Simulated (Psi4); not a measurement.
## C$_{3}$H$_{7}$AlS: interaction calculation (part 1 of 2)

- system: C$_{3}$H$_{7}$AlS, SMILES C#CS.[CH3][AlH2]
- method: FNO-CCSD(T)/STO-3G, RHF (Psi4 1.11)

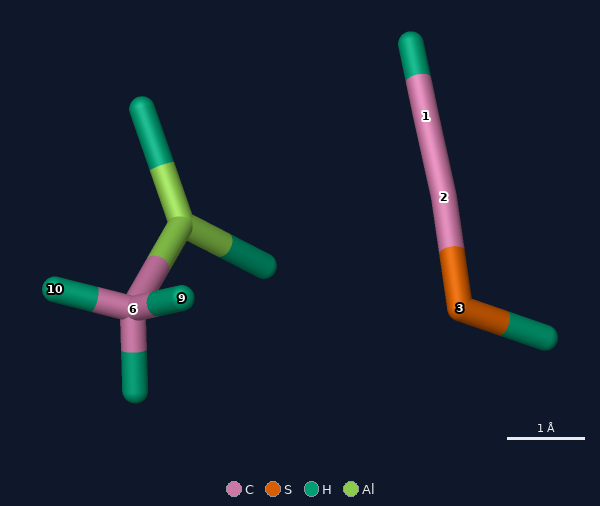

Figure 1. The structure as given in the input (stick view, seen at a tilt; atoms are numbered from 1 in the order of the input). Sticks mark near contacts. Bond lengths as drawn: Al–C 1.95 Å, Al–H 1.59 Å, C–C 1.20 Å, C–H 1.06 to 1.10 Å, C–S 1.68 Å and H–S 1.35 Å.

Input file (c3h7als.py):
```python
import psi4

psi4.set_memory('1600 MB')
psi4.set_num_threads(1)
psi4.core.set_output_file('psi4.out', False)

mol = psi4.geometry("""
0 1
C     -1.206780    -0.327280     0.010180
C     -0.009280    -0.208980     0.034380
S      1.668920    -0.182880     0.091680
H     -2.266780    -0.418680    -0.013520
H      1.813920     1.137820    -0.122720
--
0 1
C      0.565190    -3.396080    -2.918810
Al    -1.031840    -2.336320    -3.280000
H      1.398420    -3.138100    -3.577300
H      0.905270    -3.208680    -1.892710
H      0.380830    -4.470790    -2.995640
H     -0.912070    -0.868650    -3.880170
H     -2.476820    -2.912500    -2.950160
symmetry c1
no_reorient
no_com
""")

psi4.set_options({
    'basis': 'STO-3G',
    'freeze_core': 'true',
    'cc_type': 'df',
    'scf_type': 'df',
})

e = psi4.energy("fno-ccsd(t)", bsse_type='cp', molecule=mol)
print('E =', round(e, 9))
```

Hardware: 1 thread of AMD EPYC (Zen 3), 24 GiB of memory available, shared host.

Launched with:
```bash
python c3h7als.py
```

Log:
```
Psi4 1.11 release

    For method 'FNO-CCSD(T)', SCF Algorithm Type (re)set to DISK_DF.

   => Loading Basis Set <=

    Name: STO-3G
    Role: ORBITAL
    Keyword: BASIS

         ---------------------------------------------------------
                                   SCF
                              RHF Reference
                        1 Threads,   1525 MiB Core
         ---------------------------------------------------------

  ==> Geometry <==

    Molecular point group: c1
    Full point group: C1

    Geometry (in Bohr), charge = 0, multiplicity = 1:

       Center              X                  Y                   Z               Mass
    ------------   -----------------  -----------------  -----------------  -----------------
      Gh(C)          -2.280483693680    -0.618469566340     0.019237411957    12.000000000000
      Gh(C)          -0.017536658444    -0.394914965698     0.064968784193    12.000000000000
      Gh(S)           3.153801725299    -0.345593113824     0.173250091182    31.972071174400
      Gh(H)          -4.283593386665    -0.791190534207    -0.025549097216     1.007825032230
      Gh(H)           3.427812013491     2.150168180068    -0.231907190116     1.007825032230
         C            1.068054308848    -6.417661100145    -5.515751512248    12.000000000000
         AL          -1.949895005292    -4.415004941430    -6.198301691502    26.981538530000
         H            2.642630808363    -5.930149554299    -6.760117268600     1.007825032230
         H            1.710712369593    -6.063526424234    -3.576703534915     1.007825032230
         H            0.719664400358    -8.448568664436    -5.660939170467     1.007825032230
         H           -1.723562507246    -1.641510598879    -7.332458620218     1.007825032230
         H           -4.680511462056    -5.503827340396    -5.574994426281     1.007825032230

  Running in c1 symmetry.

  Rotational constants: A =      0.10196  B =      0.02134  C =      0.01825 [cm^-1]
  Rotational constants: A =   3056.77066  B =    639.64988  C =    547.02120 [MHz]
  Nuclear repulsion =   50.618366272644117

  Charge       = 0
  Multiplicity = 1
  Electrons    = 24
  Nalpha       = 12
  Nbeta        = 12

  ==> Algorithm <==

  SCF Algorithm Type is DISK_DF.
  DIIS enabled.
  MOM disabled.
  Fractional occupation disabled.
  Guess Type is SAD.
  Energy threshold   = 1.00e-08
  Density threshold  = 1.00e-08
  Integral threshold = 1.00e-12

  ==> Primary Basis <==

  Basis Set: STO-3G
    Blend: STO-3G
    Number of shells: 26
    Number of basis functions: 40
    Number of Cartesian functions: 40
    Spherical Harmonics?: true
    Max angular momentum: 1

   => Loading Basis Set <=

    Name: (STO-3G AUX)
    Role: JKFIT
    Keyword: DF_BASIS_SCF

  ==> Integral Setup <==

  ==> DiskDFJK: Density-Fitted J/K Matrices <==

    J tasked:                  Yes
    K tasked:                  Yes
    wK tasked:                  No
    Integrals threads:           1
    Memory [MiB]:             1144
    Algorithm:                Core
    Integral Cache:           SAVE
    Schwarz Cutoff:          1E-12
    Fitting Condition:       1E-10

   => Auxiliary Basis Set <=

  Basis Set: (STO-3G AUX)
    Blend: DEF2-UNIVERSAL-JKFIT
    Number of shells: 193
    Number of basis functions: 607
    Number of Cartesian functions: 717
    Spherical Harmonics?: true
    Max angular momentum: 4

  Minimum eigenvalue in the overlap matrix is 1.3646837661E-01.
  Reciprocal condition number of the overlap matrix is 6.0073756860E-02.
    Using symmetric orthogonalization.

  ==> Pre-Iterations <==

  SCF Guess: Superposition of Atomic Densities via on-the-fly atomic UHF (no occupation information).

   -------------------------
    Irrep   Nso     Nmo
   -------------------------
     A         40      40
   -------------------------
    Total      40      40
   -------------------------

  ==> Iterations <==

                           Total Energy        Delta E     RMS |[F,P]|

   @DF-RHF iter SAD:  -276.92636645756932   -2.76926e+02   0.00000e+00
   @DF-RHF iter   1:  -279.30115957138452   -2.37479e+00   3.62406e-03 DIIS/ADIIS
   @DF-RHF iter   2:  -279.31850975615157   -1.73502e-02   6.51694e-04 DIIS/ADIIS
   @DF-RHF iter   3:  -279.31887229075198   -3.62535e-04   1.16873e-04 DIIS/ADIIS
   @DF-RHF iter   4:  -279.31889367146420   -2.13807e-05   2.62957e-05 DIIS
   @DF-RHF iter   5:  -279.31889461190258   -9.40438e-07   3.21849e-06 DIIS
   @DF-RHF iter   6:  -279.31889463007417   -1.81716e-08   2.69561e-07 DIIS
   @DF-RHF iter   7:  -279.31889463020849   -1.34321e-10   3.35872e-08 DIIS
   @DF-RHF iter   8:  -279.31889463021110   -2.61480e-12   5.77148e-09 DIIS
  Energy and wave function converged.

  ==> Post-Iterations <==

    Orbital Energies [Eh]
    ---------------------

    Doubly Occupied:

       1A    -57.795815     2A    -10.941889     3A     -4.720442
       4A     -2.948577     5A     -2.947158     6A     -2.947082
       7A     -0.855968     8A     -0.487504     9A     -0.487253
      10A     -0.482042    11A     -0.332358    12A     -0.327001

    Virtual:

      13A      0.298520    14A      0.326754    15A      0.407808
      16A      0.446154    17A      0.637674    18A      0.641536
      19A      0.682664    20A      0.740580    21A      0.763708
      22A      0.785440    23A      0.793695    24A      0.939194
      25A      0.995770    26A      1.242560    27A      1.273857
      28A      1.343719    29A      1.441188    30A      1.936787
      31A      1.941767    32A      2.213934    33A      3.667204
      34A      6.068202    35A     17.128457    36A     17.543124
      37A     17.702862    38A     17.864807    39A     17.976109
      40A    134.816334

    Final Occupation by Irrep:
              A
    DOCC [    12 ]
    NA   [    12 ]
    NB   [    12 ]

  @DF-RHF Final Energy:  -279.31889463021110

   => Energetics <=

    Nuclear Repulsion Energy =             50.6183662726441170
    One-Electron Energy =                -489.3283443044398382
    Two-Electron Energy =                 159.3910834015846376
    Total Energy =                       -279.3188946302111049

Computation Completed

Properties will be evaluated at   0.000000,   0.000000,   0.000000 [a0]

Properties computed using the SCF density matrix

 Multipole Moments:

 ------------------------------------------------------------------------------------
     Multipole            Electronic (a.u.)      Nuclear  (a.u.)        Total (a.u.)
 ------------------------------------------------------------------------------------

 L = 1.  Multiply by 2.5417464519 to convert [e a0] to [Debye]
 Dipole X            :         20.2399742          -20.2713756           -0.0314014
 Dipole Y            :        123.5045509         -123.4886134            0.0159374
 Dipole Z            :        142.5592026         -142.5776441           -0.0184414
 Magnitude           :                                                    0.0397509

 ------------------------------------------------------------------------------------

	total time  =          1 seconds =       0.02 minutes
  Constructing Basis Sets for FNOCC...

   => Loading Basis Set <=

    Name: (STO-3G AUX)
    Role: JKFIT
    Keyword: DF_BASIS_SCF

   => Loading Basis Set <=

    Name: (STO-3G AUX)
    Role: RIFIT
    Keyword: DF_BASIS_CC

        *******************************************************
        *                                                     *
        *                       DF-CCSD                       *
        *                 Density-fitted CCSD                 *
        *                                                     *
        *                                                     *
        *******************************************************

  ==> 3-index integrals <==

 => Primary Basis Set <=

  Basis Set: STO-3G
    Blend: STO-3G
    Number of shells: 26
    Number of basis functions: 40
    Number of Cartesian functions: 40
    Spherical Harmonics?: true
    Max angular momentum: 1

 => Auxiliary Basis Set <=

  Basis Set: (STO-3G AUX)
    Blend: DEF2-SVP-RI
    Number of shells: 130
    Number of basis functions: 366
    Number of Cartesian functions: 416
    Spherical Harmonics?: true
    Max angular momentum: 3

  DFTensor Memory: Qso construction needs 0.010 GiB; user supplied 1.416 GiB.
    Number of auxiliary functions:         366

  ==> Frozen Natural Orbitals <==

        Doubles contribution to MP2 energy in full space:      -0.085206652457

        Cutoff for significant NO occupancy: 1.000e-06

        Number of virtual orbitals in original space:     28
        Number of virtual orbitals in truncated space:     8

  ==> Memory <==

        Total memory available:              1.490 [GiB]
        CCSD memory requirements:            0.010 [GiB]
            3-index integrals:               0.002 [GiB]
            CCSD intermediates:              0.007 [GiB]
        (T) algorithm:                       0.000 [GiB] (low-memory)

  ==> Input parameters <==

        Freeze core orbitals?                 yes
        Use frozen natural orbitals?          yes
        r_convergence:                  1.000e-07
        e_convergence:                  1.000e-06
        Number of DIIS vectors:                 8
        Number of frozen core orbitals:         6
        Number of active occupied orbitals:     6
        Number of active virtual orbitals:      8
        Number of frozen virtual orbitals:     20

  Begin singles and doubles coupled cluster iterations

   Iter  DIIS          Energy       d(Energy)          |d(T)|     time
      0   0 1   -0.0852054883   -0.0852054883    0.1891398834        0
      1   1 1   -0.1064576801   -0.0212521918    0.0578371746        0
      2   2 1   -0.1135150425   -0.0070573623    0.0216009249        0
      3   3 1   -0.1177216624   -0.0042066199    0.0085994296        0
      4   4 1   -0.1177715297   -0.0000498673    0.0008061842        0
      5   5 1   -0.1177805207   -0.0000089910    0.0002030594        0
      6   6 1   -0.1177806952   -0.0000001746    0.0000375224        0
      7   7 1   -0.1177809250   -0.0000002297    0.0000119012        0
      8   8 1   -0.1177809073    0.0000000177    0.0000034807        0
      9   8 2   -0.1177808382    0.0000000691    0.0000009064        0
     10   8 3   -0.1177808286    0.0000000096    0.0000002399        1
     11   8 4   -0.1177808246    0.0000000040    0.0000000625        0

  CCSD iterations converged!

        T1 diagnostic:                        0.005946748579
        D1 diagnostic:                        0.017680824024

        OS MP2 FNO correction:               -0.000000833269
        SS MP2 FNO correction:               -0.000000330852
        MP2 FNO correction:                  -0.000001164121

        OS MP2 correlation energy:           -0.079037922399
        SS MP2 correlation energy:           -0.006168730057
        MP2 correlation energy:              -0.085206652457
      * MP2 total energy:                  -279.404101282668

        OS CCSD correlation energy:          -0.112976438713
        SS CCSD correlation energy:          -0.004805549990
        CCSD correlation energy:             -0.117781988702
      * CCSD total energy:                 -279.436676618913

  Total time for CCSD iterations:       0.31 s (user)
                                        0.24 s (system)
                                           2 s (total)

  Time per iteration:                   0.03 s (user)
                                        0.02 s (system)
                                        0.18 s (total)

	total time  =          2 seconds =       0.03 minutes

        *******************************************************
        *                                                     *
        *                      CCSD(T)                        *
        *                                                     *
        *******************************************************

        Using low-memory algorithm.

        num_threads:                      1
        available memory:        1525.88 mb
        memory requirements:        0.06 mb

        Number of abc combinations: 120

        Computing (T) correction...

        % complete  total time
              10.0         0 s
              20.0         0 s
              30.0         0 s
              40.0         0 s
              50.0         0 s
              60.0         0 s
              70.0         0 s
              80.0         0 s
              90.0         0 s
```

Cost: the Psi4 run behind this (12 atoms in its input) lasted 10 s of wall time on one thread of AMD EPYC 7B13 (Zen 3). The machine was shared, so the time is rough.
